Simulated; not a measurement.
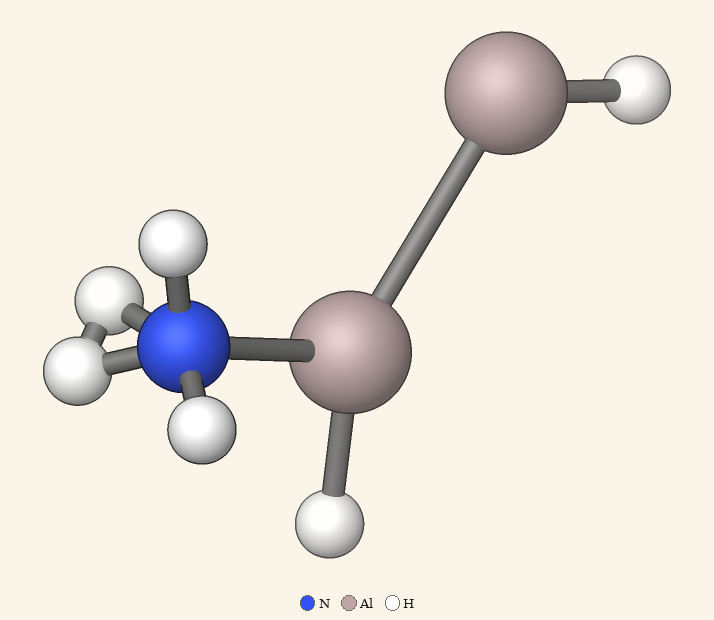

The picture shows the input geometry.

Input file:

```yaml
crystal:
  periodic: [false, false, false]
  atoms:
    - {symbol: N, position_ang: [-0.861524, 1.141924, -0.801380]}
    - {symbol: Al, position_ang: [0.697206, -0.147848, -0.625251]}
    - {symbol: Al, position_ang: [0.735804, -1.539061, 1.609831]}
    - {symbol: H, position_ang: [-1.511106, 1.153158, -0.016319]}
    - {symbol: H, position_ang: [-1.411182, 0.939496, -1.638209]}
    - {symbol: H, position_ang: [-0.530887, 2.100271, -0.926416]}
    - {symbol: H, position_ang: [1.429538, 0.130803, -1.993576]}
    - {symbol: H, position_ang: [1.920540, -2.551473, 1.810025]}
    - {symbol: H, position_ang: [-0.324724, 1.835761, -0.280961]}
basis:
  gaussian: {orbitals: def2-SVP}
total_charge: 1
hamiltonian: {xc: pbe, dispersion: d4}
relax: {f_tol: 0.03, max_steps: 250}
```

Command:

```sh
dft run in.yaml --threads 2 --pin off --events-out ev --progress --plain --max-ram 4352MiB
```

Result (its end):

```
mean field -14759.99873145 eV, -542.4199486942 hartree, gradient 1.8e-5 eV, S^2 0.000000; 1 other end points of the search recorded, 0 dependent functions left out
the calculation of the forces begins
reference -14759.99877686 eV, -542.4199503630 hartree; 19, 19 occupied and 61, 61 virtual orbitals, 906 factors
Total energy: -14760.12481557 eV, -542.4245822003 hartree
Atom 0 at    -1.146338     1.072608    -0.895109 Å, force    -0.002590     0.010001    -0.007403 eV/Å
Atom 1 at     0.823501     0.662963    -0.525863 Å, force    -0.002260     0.004302    -0.000727 eV/Å
Atom 2 at     0.989206    -1.497868     1.048755 Å, force     0.000980     0.004843    -0.004571 eV/Å
Atom 3 at    -1.728958     1.252497    -0.060725 Å, force     0.004714    -0.001436    -0.000119 eV/Å
Atom 4 at    -1.640815     0.362683    -1.460623 Å, force     0.001464    -0.001971     0.006726 eV/Å
Atom 5 at    -1.191617     1.945359    -1.451361 Å, force    -0.002986    -0.004253    -0.001507 eV/Å
Atom 6 at     1.394011     0.165885    -1.928099 Å, force     0.001216    -0.005589     0.003580 eV/Å
Atom 7 at     1.340561    -2.750235     1.986732 Å, force     0.000433    -0.002026    -0.000500 eV/Å
Atom 8 at     1.304113     1.849140     0.424037 Å, force    -0.000971    -0.003871     0.004521 eV/Å
Dipole moment:    -0.763310    -0.185841     0.104433 e Å
```

Run time: the calculation behind this (9 atoms in its input) needed 7 s of wall time on 2 threads of AMD EPYC 9R45. The host was shared with other jobs. The program was a development build.
